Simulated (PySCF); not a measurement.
# C₃H₄F₂O: core binding energies at several levels of theory, part 2 of 4

PySCF 2.14.0. Atoms count from 0. Earlier steps stand in the parts before.

### Step 4. Core holes by ΔSCF: PBE0, X2C

Job settings and geometry (Å):

```
{"job": {"kind": "xps", "xc": "PBE0"}, "charge": 0, "multiplicity": 1}
F     -1.686235    -1.096568     0.823093
C     -1.122808     0.108677     0.497950
C      0.370393    -0.049661     0.442544
O      1.089902     1.054017    -0.112174
C      1.070239    -0.114302    -0.834663
F      0.358865    -0.079558    -1.975472
H     -1.391144     0.851068     1.268744
H     -1.506361     0.450482    -0.475810
H      0.824235    -0.504901     1.333731
H      2.024204    -0.636468    -0.981484
```

With the program's defaults for keys left out, this is: delta-SCF UKS PBE0, pcX-2 on the ionised atom, pcseg-1 elsewhere, spin-free X2C.

What it wrote:

```text
ground state, core basis on atom 0 (F), 135 functions
  cycle   1  E = -391.33167385  |g| = 7.52e-01
  cycle   2  E = -391.20377139  |g| = 1.16e+00
  cycle   3  E = -391.42712719  |g| = 8.27e-02
  cycle   4  E = -391.42787677  |g| = 5.53e-02
  cycle   5  E = -391.42840953  |g| = 7.11e-03
  cycle   6  E = -391.42841595  |g| = 3.35e-03
  cycle   7  E = -391.42841741  |g| = 2.75e-04
  E(ground) = -391.42880545 Eh
hole in F 1s of atom 0
  cycle   1  E = -365.10242477  |g| = 2.59e+00
  cycle   2  E = -365.04296207  |g| = 2.10e+00
  cycle   3  E = -365.90639829  |g| = 4.89e-01
  cycle   4  E = -365.93011728  |g| = 4.09e-01
  cycle   5  E = -365.99417669  |g| = 5.70e-02
  cycle   6  E = -365.99529153  |g| = 1.85e-02
  cycle   7  E = -365.99544017  |g| = 1.83e-03
  cycle   8  E = -365.99544093  |g| = 1.11e-03
  cycle   9  E = -365.99544126  |g| = 3.19e-04
  E(ion) = -365.99591311 Eh   <S^2> = 0.7555   hole on atom = 1.000   binding energy = 692.064 eV
ground state, core basis on atom 1 (C), 135 functions
  cycle   1  E = -391.38040609  |g| = 8.67e-02
  cycle   2  E = -391.37964159  |g| = 9.54e-02
  cycle   3  E = -391.38105032  |g| = 1.62e-02
  cycle   4  E = -391.38109397  |g| = 1.61e-03
  cycle   5  E = -391.38109399  |g| = 3.25e-04
  E(ground) = -391.38138596 Eh
hole in C 1s of atom 1
  cycle   1  E = -380.07038601  |g| = 1.51e+00
  cycle   2  E = -379.45184519  |g| = 1.82e+00
  cycle   3  E = -380.54780272  |g| = 3.91e-01
  cycle   4  E = -380.58566822  |g| = 2.36e-01
  cycle   5  E = -380.60495705  |g| = 5.29e-02
  cycle   6  E = -380.60588403  |g| = 2.03e-02
  cycle   7  E = -380.60603198  |g| = 4.88e-03
  cycle   8  E = -380.60604599  |g| = 1.98e-03
  cycle   9  E = -380.60605115  |g| = 6.66e-04
  cycle  10  E = -380.60605140  |g| = 3.45e-04
  E(ion) = -380.60634113 Eh   <S^2> = 0.7647   hole on atom = 1.000   binding energy = 293.204 eV
ground state, core basis on atom 2 (C), 135 functions
  cycle   1  E = -391.38210594  |g| = 6.22e-02
  cycle   2  E = -391.38209141  |g| = 2.69e-02
  cycle   3  E = -391.38214246  |g| = 2.17e-02
  cycle   4  E = -391.38222786  |g| = 4.41e-03
  cycle   5  E = -391.38223075  |g| = 6.47e-04
  cycle   6  E = -391.38223013  |g| = 1.86e-04
  E(ground) = -391.38230251 Eh
hole in C 1s of atom 2
  cycle   1  E = -380.08127493  |g| = 1.52e+00
  cycle   2  E = -379.40275141  |g| = 1.89e+00
  cycle   3  E = -380.56040930  |g| = 4.30e-01
  cycle   4  E = -380.60834331  |g| = 2.37e-01
  cycle   5  E = -380.62811371  |g| = 4.81e-02
  cycle   6  E = -380.62893309  |g| = 1.86e-02
  cycle   7  E = -380.62905318  |g| = 4.66e-03
  cycle   8  E = -380.62906671  |g| = 2.11e-03
  cycle   9  E = -380.62907308  |g| = 8.13e-04
  cycle  10  E = -380.62907453  |g| = 3.02e-04
  E(ion) = -380.62912270 Eh   <S^2> = 0.7671   hole on atom = 1.000   binding energy = 292.609 eV
ground state, core basis on atom 3 (O), 135 functions
  cycle   1  E = -391.40742789  |g| = 9.32e-02
  cycle   2  E = -391.40712690  |g| = 5.32e-02
  cycle   3  E = -391.40722115  |g| = 4.91e-02
  cycle   4  E = -391.40763527  |g| = 4.14e-03
  cycle   5  E = -391.40763801  |g| = 6.96e-04
  cycle   6  E = -391.40763866  |g| = 1.78e-04
  E(ground) = -391.40788415 Eh
hole in O 1s of atom 3
  cycle   1  E = -370.78468981  |g| = 2.23e+00
  cycle   2  E = -370.28295070  |g| = 2.25e+00
  cycle   3  E = -371.53790080  |g| = 4.57e-01
  cycle   4  E = -371.58207551  |g| = 2.55e-01
  cycle   5  E = -371.60200367  |g| = 5.44e-02
  cycle   6  E = -371.60293468  |g| = 1.05e-02
  cycle   7  E = -371.60298540  |g| = 2.39e-03
  cycle   8  E = -371.60298834  |g| = 1.10e-03
  cycle   9  E = -371.60298925  |g| = 6.21e-04
  cycle  10  E = -371.60298950  |g| = 1.65e-04
  E(ion) = -371.60320920 Eh   <S^2> = 0.7608   hole on atom = 1.000   binding energy = 538.913 eV
ground state, core basis on atom 4 (C), 135 functions
  cycle   1  E = -391.38448532  |g| = 8.22e-02
  cycle   2  E = -391.38343001  |g| = 9.65e-02
  cycle   3  E = -391.38501083  |g| = 2.28e-02
  cycle   4  E = -391.38509780  |g| = 6.78e-03
  cycle   5  E = -391.38510660  |g| = 4.92e-04
  E(ground) = -391.38505346 Eh
hole in C 1s of atom 4
  cycle   1  E = -380.01874326  |g| = 1.51e+00
  cycle   2  E = -379.31715804  |g| = 1.94e+00
  cycle   3  E = -380.49603992  |g| = 4.14e-01
  cycle   4  E = -380.53859495  |g| = 2.23e-01
  cycle   5  E = -380.55545864  |g| = 5.95e-02
  cycle   6  E = -380.55669925  |g| = 2.01e-02
  cycle   7  E = -380.55684037  |g| = 5.11e-03
  cycle   8  E = -380.55685520  |g| = 2.10e-03
  cycle   9  E = -380.55686067  |g| = 7.77e-04
  cycle  10  E = -380.55686117  |g| = 3.34e-04
  E(ion) = -380.55675356 Eh   <S^2> = 0.7666   hole on atom = 1.000   binding energy = 294.653 eV
ground state, core basis on atom 5 (F), 135 functions
  cycle   1  E = -391.42759476  |g| = 1.11e-01
  cycle   2  E = -391.42738723  |g| = 5.29e-02
  cycle   3  E = -391.42745300  |g| = 4.90e-02
  cycle   4  E = -391.42779742  |g| = 3.88e-03
  cycle   5  E = -391.42779990  |g| = 8.48e-04
  cycle   6  E = -391.42780016  |g| = 1.68e-04
  E(ground) = -391.42785347 Eh
hole in F 1s of atom 5
  cycle   1  E = -365.08058513  |g| = 2.60e+00
  cycle   2  E = -365.06219924  |g| = 2.09e+00
  cycle   3  E = -365.88457998  |g| = 5.10e-01
  cycle   4  E = -365.90828081  |g| = 4.25e-01
  cycle   5  E = -365.97563313  |g| = 4.09e-02
  cycle   6  E = -365.97614753  |g| = 1.97e-02
  cycle   7  E = -365.97632630  |g| = 2.33e-03
  cycle   8  E = -365.97632900  |g| = 9.22e-04
  cycle   9  E = -365.97632884  |g| = 3.59e-04
  E(ion) = -365.97616270 Eh   <S^2> = 0.7556   hole on atom = 1.000   binding energy = 692.576 eV
```

It took 32 s on 1 thread of Arm Neoverse V1, shared host; peak memory 0.51 GiB.

Binding energies by hole, beside the orbital energy of the ground state; the difference holds orbital relaxation and, for a density functional, its self-interaction error:

```
     hole  stands for                                   environment  ΔSCF (eV)  −ε (eV)   ⟨S²⟩
F1s on F0          F0                     fluorine on an sp3 carbon     692.06    674.6  0.755
C1s on C1          C1                           sp3 CH2 bonded to F     293.20    280.8  0.765
C1s on C2          C2                           epoxide ring carbon     292.61    280.5  0.767
O1s on O3          O3                                  ether oxygen     538.91    524.4  0.761
C1s on C4          C4  three-membered-ring carbon bearing a halogen     294.65    282.3  0.767
F1s on F5          F5                     fluorine on an sp3 carbon     692.58    675.2  0.756
```

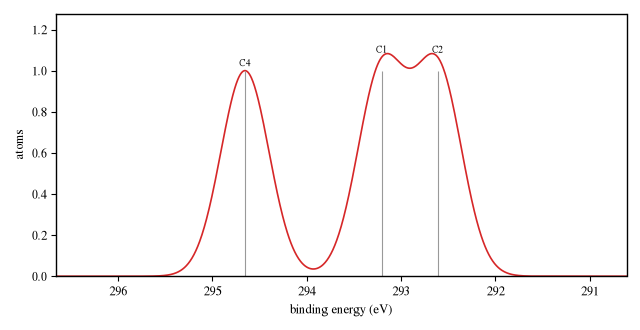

The C1s photoelectron lines, weighted by the number of atoms. Lines are broadened to a width of 0.60 eV (Gaussian).

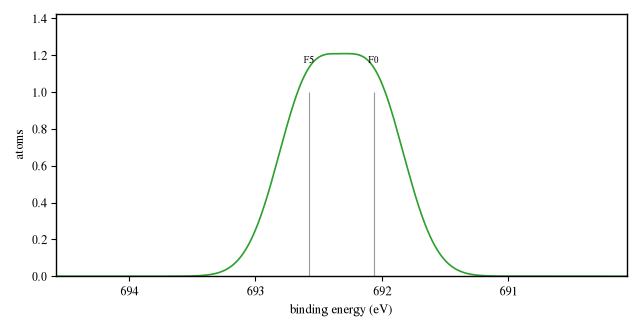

The F1s photoelectron lines, weighted by the number of atoms. Lines are broadened to a width of 0.60 eV (Gaussian).

### Step 5. Core holes by ΔSCF: PBE, X2C

Settings changed since step 4:

```diff
@@ -1,2 +1,2 @@
-{"job": {"kind": "xps", "xc": "PBE0"}, "charge": 0, "multiplicity": 1}
+{"job": {"kind": "xps", "xc": "PBE"}, "charge": 0, "multiplicity": 1}
 F     -1.686235    -1.096568     0.823093
```

Level: delta-SCF UKS PBE, pcX-2 on the ionised atom, pcseg-1 elsewhere, spin-free X2C.

What it wrote:

```text
ground state, core basis on atom 0 (F), 135 functions
  cycle   1  E = -391.33183253  |g| = 7.56e-01
  cycle   2  E = -391.02161883  |g| = 1.54e+00
  cycle   3  E = -391.42161714  |g| = 1.73e-01
  cycle   4  E = -391.42631006  |g| = 8.86e-02
  cycle   5  E = -391.42758694  |g| = 1.99e-02
  cycle   6  E = -391.42766085  |g| = 6.86e-03
  cycle   7  E = -391.42767049  |g| = 1.93e-03
  cycle   8  E = -391.42767112  |g| = 2.77e-04
  E(ground) = -391.42813474 Eh
hole in F 1s of atom 0
  cycle   1  E = -365.10900482  |g| = 2.61e+00
  cycle   2  E = -363.34112197  |g| = 2.86e+00
  cycle   3  E = -365.12734078  |g| = 1.40e+00
  cycle   4  E = -365.90353382  |g| = 5.45e-01
  cycle   5  E = -365.96790859  |g| = 3.09e-01
  cycle   6  E = -366.00316437  |g| = 7.03e-02
  cycle   7  E = -366.00479648  |g| = 2.14e-02
  cycle   8  E = -366.00497369  |g| = 4.33e-03
  cycle   9  E = -366.00498139  |g| = 1.35e-03
  cycle  10  E = -366.00498119  |g| = 4.20e-04
  E(ion) = -366.00555978 Eh   <S^2> = 0.7545   hole on atom = 1.000   binding energy = 691.784 eV
ground state, core basis on atom 1 (C), 135 functions
  cycle   1  E = -391.37976507  |g| = 9.40e-02
  cycle   2  E = -391.37797067  |g| = 1.21e-01
  cycle   3  E = -391.38022013  |g| = 3.27e-02
  cycle   4  E = -391.38039538  |g| = 4.54e-03
  cycle   5  E = -391.38039875  |g| = 8.04e-04
  cycle   6  E = -391.38039849  |g| = 3.46e-04
  E(ground) = -391.38075543 Eh
hole in C 1s of atom 1
  cycle   1  E = -380.08744462  |g| = 1.52e+00
  cycle   2  E = -376.64187037  |g| = 2.87e+00
  cycle   3  E = -380.04967561  |g| = 1.20e+00
  cycle   4  E = -380.53137919  |g| = 5.06e-01
  cycle   5  E = -380.61170421  |g| = 1.94e-01
  cycle   6  E = -380.62258037  |g| = 8.52e-02
  cycle   7  E = -380.62497511  |g| = 2.58e-02
  cycle   8  E = -380.62521163  |g| = 5.27e-03
  cycle   9  E = -380.62521980  |g| = 3.13e-03
  cycle  10  E = -380.62522359  |g| = 5.67e-04
  cycle  11  E = -380.62522384  |g| = 3.39e-04
  E(ion) = -380.62557475 Eh   <S^2> = 0.7616   hole on atom = 1.000   binding energy = 292.663 eV
ground state, core basis on atom 2 (C), 135 functions
  cycle   1  E = -391.38041214  |g| = 7.80e-02
  cycle   2  E = -391.38010484  |g| = 5.17e-02
  cycle   3  E = -391.38021958  |g| = 4.58e-02
  cycle   4  E = -391.38057351  |g| = 1.20e-02
  cycle   5  E = -391.38060093  |g| = 2.18e-03
  cycle   6  E = -391.38059911  |g| = 5.04e-04
  cycle   7  E = -391.38060133  |g| = 7.65e-05
  E(ground) = -391.38069122 Eh
hole in C 1s of atom 2
  cycle   1  E = -380.09780313  |g| = 1.53e+00
  cycle   2  E = -378.52518485  |g| = 2.45e+00
  cycle   3  E = -380.51564996  |g| = 5.95e-01
  cycle   4  E = -380.58563438  |g| = 4.12e-01
  cycle   5  E = -380.64199796  |g| = 1.06e-01
  cycle   6  E = -380.64565837  |g| = 5.15e-02
  cycle   7  E = -380.64653536  |g| = 1.11e-02
  cycle   8  E = -380.64658313  |g| = 2.80e-03
  cycle   9  E = -380.64658557  |g| = 7.75e-04
  cycle  10  E = -380.64658617  |g| = 4.08e-04
  E(ion) = -380.64664259 Eh   <S^2> = 0.7629   hole on atom = 1.000   binding energy = 292.088 eV
ground state, core basis on atom 3 (O), 135 functions
  cycle   1  E = -391.40584614  |g| = 1.16e-01
  cycle   2  E = -391.40472189  |g| = 8.78e-02
  cycle   3  E = -391.40454233  |g| = 9.45e-02
  cycle   4  E = -391.40610158  |g| = 9.56e-03
  cycle   5  E = -391.40611911  |g| = 1.65e-03
  cycle   6  E = -391.40611971  |g| = 4.93e-04
  E(ground) = -391.40640775 Eh
hole in O 1s of atom 3
  cycle   1  E = -370.79515973  |g| = 2.25e+00
  cycle   2  E = -368.73451144  |g| = 3.05e+00
  cycle   3  E = -371.24627459  |g| = 9.89e-01
  cycle   4  E = -371.49558238  |g| = 6.05e-01
  cycle   5  E = -371.60392562  |g| = 1.65e-01
  cycle   6  E = -371.61286440  |g| = 4.74e-02
  cycle   7  E = -371.61369898  |g| = 1.45e-02
  cycle   8  E = -371.61375388  |g| = 6.51e-03
  cycle   9  E = -371.61376994  |g| = 8.38e-04
  cycle  10  E = -371.61376979  |g| = 2.84e-04
  E(ion) = -371.61402248 Eh   <S^2> = 0.7585   hole on atom = 1.000   binding energy = 538.578 eV
ground state, core basis on atom 4 (C), 135 functions
  cycle   1  E = -391.38300837  |g| = 9.42e-02
  cycle   2  E = -391.38038480  |g| = 1.35e-01
  cycle   3  E = -391.38333954  |g| = 4.28e-02
  cycle   4  E = -391.38361840  |g| = 1.85e-02
  cycle   5  E = -391.38368361  |g| = 1.41e-03
  cycle   6  E = -391.38368575  |g| = 5.71e-04
  cycle   7  E = -391.38368521  |g| = 9.30e-05
  E(ground) = -391.38359456 Eh
hole in C 1s of atom 4
  cycle   1  E = -380.03797484  |g| = 1.52e+00
  cycle   2  E = -374.05786870  |g| = 3.69e+00
  cycle   3  E = -380.10501507  |g| = 1.13e+00
  cycle   4  E = -380.48271790  |g| = 5.30e-01
  cycle   5  E = -380.55712611  |g| = 2.38e-01
  cycle   6  E = -380.57508481  |g| = 7.49e-02
  cycle   7  E = -380.57692496  |g| = 3.32e-02
  cycle   8  E = -380.57729806  |g| = 1.11e-02
  cycle   9  E = -380.57733453  |g| = 4.73e-03
  cycle  10  E = -380.57734356  |g| = 6.81e-04
  cycle  11  E = -380.57734406  |g| = 2.34e-04
  E(ion) = -380.57718120 Eh   <S^2> = 0.7625   hole on atom = 1.000   binding energy = 294.057 eV
ground state, core basis on atom 5 (F), 135 functions
  cycle   1  E = -391.42642648  |g| = 1.40e-01
  cycle   2  E = -391.42553677  |g| = 8.95e-02
  cycle   3  E = -391.42541724  |g| = 9.42e-02
  cycle   4  E = -391.42669968  |g| = 1.10e-02
  cycle   5  E = -391.42672209  |g| = 1.54e-03
  cycle   6  E = -391.42672421  |g| = 4.75e-04
  E(ground) = -391.42679725 Eh
hole in F 1s of atom 5
  cycle   1  E = -365.08765574  |g| = 2.61e+00
  cycle   2  E = -364.20587830  |g| = 2.68e+00
  cycle   3  E = -365.49752093  |g| = 1.11e+00
  cycle   4  E = -365.81665392  |g| = 6.78e-01
  cycle   5  E = -365.97778782  |g| = 1.45e-01
  cycle   6  E = -365.98379691  |g| = 8.39e-02
  cycle   7  E = -365.98695561  |g| = 8.53e-03
  cycle   8  E = -365.98698227  |g| = 3.48e-03
  cycle   9  E = -365.98698567  |g| = 1.10e-03
  cycle  10  E = -365.98698703  |g| = 1.98e-04
  E(ion) = -365.98674621 Eh   <S^2> = 0.7545   hole on atom = 1.000   binding energy = 692.259 eV
```

Run time: 18 s. Hardware: 1 thread of Arm Neoverse V1, shared host; peak memory 0.47 GiB.

Binding energies by hole, beside the orbital energy of the ground state; the difference holds orbital relaxation and, for a density functional, its self-interaction error:

```
     hole  stands for                                   environment  ΔSCF (eV)  −ε (eV)   ⟨S²⟩
F1s on F0          F0                     fluorine on an sp3 carbon     691.78    660.5  0.754
C1s on C1          C1                           sp3 CH2 bonded to F     292.66    271.4  0.762
C1s on C2          C2                           epoxide ring carbon     292.09    271.1  0.763
O1s on O3          O3                                  ether oxygen     538.58    511.8  0.758
C1s on C4          C4  three-membered-ring carbon bearing a halogen     294.06    272.9  0.763
F1s on F5          F5                     fluorine on an sp3 carbon     692.26    661.1  0.754
```

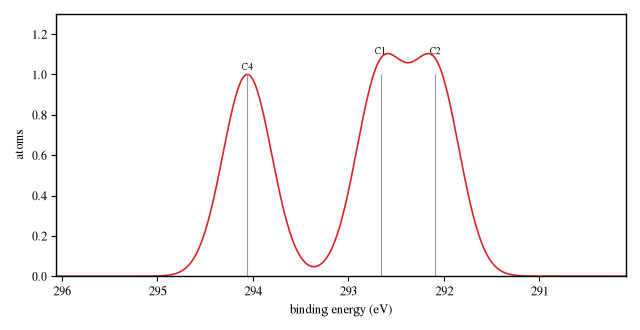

The C1s photoelectron lines, weighted by the number of atoms. Lines are broadened to a width of 0.60 eV (Gaussian).

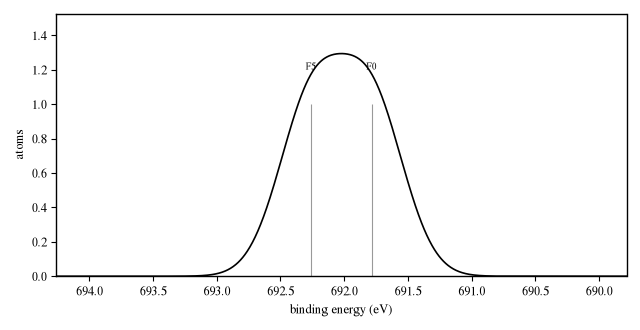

The F1s photoelectron lines, weighted by the number of atoms. Lines are broadened to a width of 0.60 eV (Gaussian).

### Step 6. Core holes by ΔSCF: HF, X2C

Settings changed since step 5:

```diff
@@ -1,2 +1,2 @@
-{"job": {"kind": "xps", "xc": "PBE"}, "charge": 0, "multiplicity": 1}
+{"job": {"kind": "xps", "xc": "HF"}, "charge": 0, "multiplicity": 1}
 F     -1.686235    -1.096568     0.823093
```

Level: delta-SCF UKS HF, pcX-2 on the ionised atom, pcseg-1 elsewhere, spin-free X2C.

What it wrote:

```text
ground state, core basis on atom 0 (F), 135 functions
  cycle   1  E = -389.66942462  |g| = 8.78e-01
  cycle   2  E = -389.78822304  |g| = 5.40e-01
  cycle   3  E = -389.83811746  |g| = 7.29e-02
  cycle   4  E = -389.83958358  |g| = 2.37e-02
  cycle   5  E = -389.83975630  |g| = 6.69e-03
  cycle   6  E = -389.83977093  |g| = 2.59e-03
  cycle   7  E = -389.83977390  |g| = 6.77e-04
  cycle   8  E = -389.83977412  |g| = 1.43e-04
  E(ground) = -389.83977412 Eh
hole in F 1s of atom 0
  cycle   1  E = -363.51946742  |g| = 2.56e+00
  cycle   2  E = -364.18377565  |g| = 1.16e+00
  cycle   3  E = -364.40347140  |g| = 8.59e-02
  cycle   4  E = -364.40540239  |g| = 2.31e-02
  cycle   5  E = -364.40564893  |g| = 1.24e-02
  cycle   6  E = -364.40574279  |g| = 4.20e-03
  cycle   7  E = -364.40575573  |g| = 1.27e-03
  cycle   8  E = -364.40575724  |g| = 4.88e-04
  E(ion) = -364.40575724 Eh   <S^2> = 0.7614   hole on atom = 1.000   binding energy = 692.095 eV
ground state, core basis on atom 1 (C), 135 functions
  cycle   1  E = -389.78989390  |g| = 5.68e-02
  cycle   2  E = -389.79021419  |g| = 3.32e-02
  cycle   3  E = -389.79037922  |g| = 2.93e-03
  cycle   4  E = -389.79038167  |g| = 5.57e-04
  cycle   5  E = -389.79038183  |g| = 1.80e-04
  E(ground) = -389.79038183 Eh
hole in C 1s of atom 1
  cycle   1  E = -378.45480660  |g| = 1.48e+00
  cycle   2  E = -378.79497384  |g| = 7.80e-01
  cycle   3  E = -378.98045079  |g| = 1.51e-01
  cycle   4  E = -378.98838679  |g| = 4.67e-02
  cycle   5  E = -378.98943497  |g| = 1.86e-02
  cycle   6  E = -378.99002372  |g| = 1.20e-02
  cycle   7  E = -378.99038650  |g| = 6.72e-03
  cycle   8  E = -378.99049658  |g| = 3.14e-03
  cycle   9  E = -378.99051920  |g| = 1.72e-03
  cycle  10  E = -378.99052592  |g| = 9.15e-04
  cycle  11  E = -378.99052825  |g| = 2.78e-04
  E(ion) = -378.99052825 Eh   <S^2> = 0.7971   hole on atom = 1.000   binding energy = 293.879 eV
ground state, core basis on atom 2 (C), 135 functions
  cycle   1  E = -389.79325062  |g| = 3.49e-02
  cycle   2  E = -389.79342030  |g| = 6.64e-03
  cycle   3  E = -389.79343059  |g| = 2.85e-03
  cycle   4  E = -389.79343248  |g| = 6.94e-04
  cycle   5  E = -389.79343266  |g| = 3.03e-04
  E(ground) = -389.79343266 Eh
hole in C 1s of atom 2
  cycle   1  E = -378.47022371  |g| = 1.50e+00
  cycle   2  E = -378.77450370  |g| = 8.71e-01
  cycle   3  E = -379.00960206  |g| = 1.61e-01
  cycle   4  E = -379.01936483  |g| = 5.21e-02
  cycle   5  E = -379.02075423  |g| = 2.09e-02
  cycle   6  E = -379.02148498  |g| = 1.42e-02
  cycle   7  E = -379.02207585  |g| = 8.88e-03
  cycle   8  E = -379.02237092  |g| = 4.85e-03
  cycle   9  E = -379.02245619  |g| = 2.57e-03
  cycle  10  E = -379.02247659  |g| = 1.28e-03
  cycle  11  E = -379.02248111  |g| = 4.94e-04
  E(ion) = -379.02248111 Eh   <S^2> = 0.8204   hole on atom = 1.000   binding energy = 293.093 eV
ground state, core basis on atom 3 (O), 135 functions
  cycle   1  E = -389.81965208  |g| = 3.91e-02
  cycle   2  E = -389.81980166  |g| = 1.12e-02
  cycle   3  E = -389.81982059  |g| = 5.95e-03
  cycle   4  E = -389.81982686  |g| = 7.07e-04
  cycle   5  E = -389.81982708  |g| = 3.10e-04
  E(ground) = -389.81982708 Eh
hole in O 1s of atom 3
  cycle   1  E = -369.19720647  |g| = 2.20e+00
  cycle   2  E = -369.67402071  |g| = 1.24e+00
  cycle   3  E = -370.01151096  |g| = 1.27e-01
  cycle   4  E = -370.01639595  |g| = 2.90e-02
  cycle   5  E = -370.01690213  |g| = 1.57e-02
  cycle   6  E = -370.01717841  |g| = 7.79e-03
  cycle   7  E = -370.01726416  |g| = 3.27e-03
  cycle   8  E = -370.01728248  |g| = 1.11e-03
  cycle   9  E = -370.01728478  |g| = 3.53e-04
  E(ion) = -370.01728478 Eh   <S^2> = 0.7757   hole on atom = 1.000   binding energy = 538.855 eV
ground state, core basis on atom 4 (C), 135 functions
  cycle   1  E = -389.79534179  |g| = 5.15e-02
  cycle   2  E = -389.79562898  |g| = 2.94e-02
  cycle   3  E = -389.79577807  |g| = 5.03e-03
  cycle   4  E = -389.79578374  |g| = 7.93e-04
  cycle   5  E = -389.79578397  |g| = 3.57e-04
  E(ground) = -389.79578397 Eh
hole in C 1s of atom 4
  cycle   1  E = -378.39889678  |g| = 1.49e+00
  cycle   2  E = -378.70097026  |g| = 8.76e-01
  cycle   3  E = -378.92785437  |g| = 1.71e-01
  cycle   4  E = -378.93860304  |g| = 4.98e-02
  cycle   5  E = -378.94000395  |g| = 2.23e-02
  cycle   6  E = -378.94076672  |g| = 1.47e-02
  cycle   7  E = -378.94128827  |g| = 9.29e-03
  cycle   8  E = -378.94155513  |g| = 4.33e-03
  cycle   9  E = -378.94161232  |g| = 1.65e-03
  cycle  10  E = -378.94161753  |g| = 6.83e-04
  cycle  11  E = -378.94161838  |g| = 2.92e-04
  E(ion) = -378.94161838 Eh   <S^2> = 0.8135   hole on atom = 1.000   binding energy = 295.357 eV
ground state, core basis on atom 5 (F), 135 functions
  cycle   1  E = -389.83946589  |g| = 4.03e-02
  cycle   2  E = -389.83957278  |g| = 1.02e-02
  cycle   3  E = -389.83958672  |g| = 5.36e-03
  cycle   4  E = -389.83959116  |g| = 7.13e-04
  cycle   5  E = -389.83959140  |g| = 3.00e-04
  E(ground) = -389.83959140 Eh
hole in F 1s of atom 5
  cycle   1  E = -363.49606270  |g| = 2.56e+00
  cycle   2  E = -364.15550877  |g| = 1.17e+00
  cycle   3  E = -364.38014767  |g| = 9.47e-02
  cycle   4  E = -364.38240982  |g| = 3.37e-02
  cycle   5  E = -364.38285948  |g| = 1.36e-02
  cycle   6  E = -364.38298365  |g| = 4.16e-03
  cycle   7  E = -364.38299799  |g| = 1.34e-03
  cycle   8  E = -364.38299987  |g| = 5.46e-04
  cycle   9  E = -364.38300034  |g| = 2.44e-04
  E(ion) = -364.38300034 Eh   <S^2> = 0.7616   hole on atom = 1.000   binding energy = 692.709 eV
```

Run time: 18 s. Hardware: 1 thread of Arm Neoverse V1, shared host; peak memory 0.45 GiB.

The holes in one table. −ε is the ground-state orbital energy:

```
     hole  stands for                                   environment  ΔSCF (eV)  −ε (eV)   ⟨S²⟩
F1s on F0          F0                     fluorine on an sp3 carbon     692.09    716.2  0.761
C1s on C1          C1                           sp3 CH2 bonded to F     293.88    308.5  0.797
C1s on C2          C2                           epoxide ring carbon     293.09    308.1  0.820
O1s on O3          O3                                  ether oxygen     538.85    561.2  0.776
C1s on C4          C4  three-membered-ring carbon bearing a halogen     295.36    310.1  0.813
F1s on F5          F5                     fluorine on an sp3 carbon     692.71    716.8  0.762
```

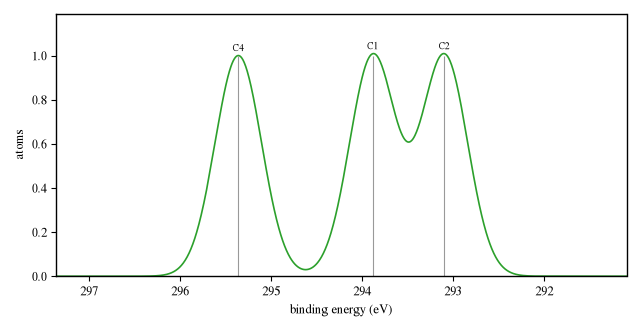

The C1s photoelectron lines, weighted by the number of atoms. Lines are broadened to a width of 0.60 eV (Gaussian).

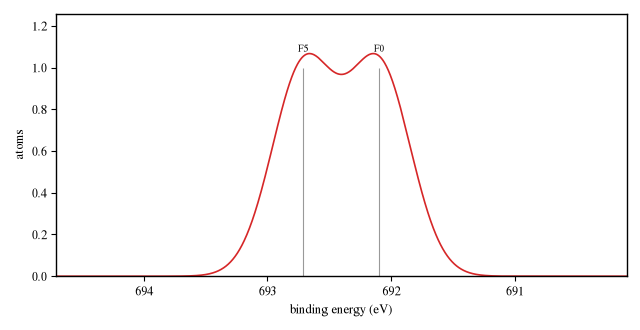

The F1s photoelectron lines, weighted by the number of atoms. Lines are broadened to a width of 0.60 eV (Gaussian).

(Part 2 of 4 ends here.)
